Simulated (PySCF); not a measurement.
## Excited-state calculation, with input and output: Cu2

System: Cu2, SMILES [Cu][Cu].
Method: TDDFT (CAM-B3LYP)/cc-pVDZ, RKS (PySCF 2.14.0).

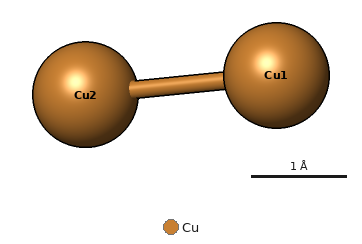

*The structure (ball-and-stick view, seen at a tilt; atoms are numbered from 1 in the order of the input). Sticks mark near contacts.*

Bond lengths as drawn: Cu–Cu 2.22 Å.

## The input (job.py)
```python
from pyscf import gto, dft, tdscf

mol = gto.Mole()
mol.atom = '''
Cu       0.000000       0.000000       0.000000
Cu       0.000000       0.000000       2.219700
'''
mol.basis = 'cc-pvdz'
mol.verbose = 3
mol.max_memory = 40
mol.build()

mf = dft.RKS(mol)
mf.xc = 'cam-b3lyp'
mf.direct_scf_tol = 1e-06
mf.conv_tol = 1e-08
mf.max_cycle = 60
mf.grids.level = 4
mf.kernel()

e_tot = mf.e_tot
print('E(%s) = %.9f' % ('CAM-B3LYP', e_tot))

td = tdscf.TDDFT(mf)
td.nstates = 3
td.kernel()
td.analyze()
roots = td.e * 27.211386
osc = td.oscillator_strength()
print('state   eV      nm      f')
for i, (w, f) in enumerate(zip(roots, osc), 1):
    print('%3d %9.4f %8.1f %9.5f' % (i, w, 1239.842 / w, f))
```

Run on 1 thread of Arm Neoverse V1, 24 GiB of memory available, shared host.

Command:
```bash
OMP_NUM_THREADS=1 python job.py
```

## Output
```
converged SCF energy = -3281.32074548307
E(CAM-B3LYP) = -3281.320745483
Excitation energies (eV)
[2.6412002  2.71129585 2.71129585]

** Singlet excitation energies and oscillator strengths **
state   eV      nm      f
  1    2.6412    469.4   0.00000
  2    2.7113    457.3   0.00257
  3    2.7113    457.3   0.00257
```

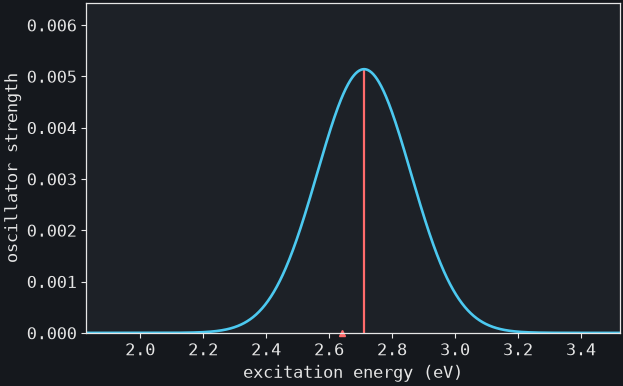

*Computed excitations as sticks (degenerate states added up, dark ones marked on the axis), with a Gaussian envelope of 0.35 eV full width at half maximum, scaled to the tallest.*

Of the 3 states the lowest lies at 2.64 eV (f = 0.000); the strongest line is at 2.71 eV, or 457 nm (f = 0.005, summed over 2 states that lie within 0.004 eV).

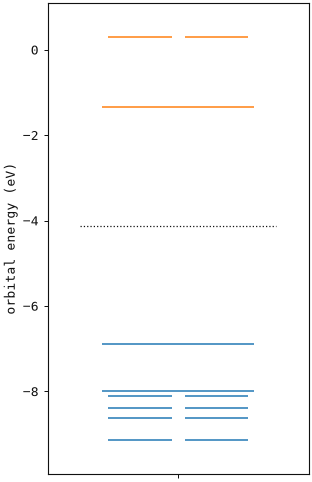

*Orbital energies near the frontier; the dotted line parts filled from empty levels, and levels within 0.02 eV of each other stand side by side.*

Highest filled −6.89 eV, lowest empty −1.35 eV, 5.54 eV apart.

## Results in brief

| quantity | value |
| --- | --- |
| outcome | converged |
| total energy | −3281.320745 hartree |
| basis functions | 86 |
| HOMO | −6.89 eV |
| LUMO | −1.35 eV |
| dipole moment | 0.00 D |
| lowest excitation | 2.64 eV |
| wall time | 7.4 min |
| peak memory | 0.44 GiB |
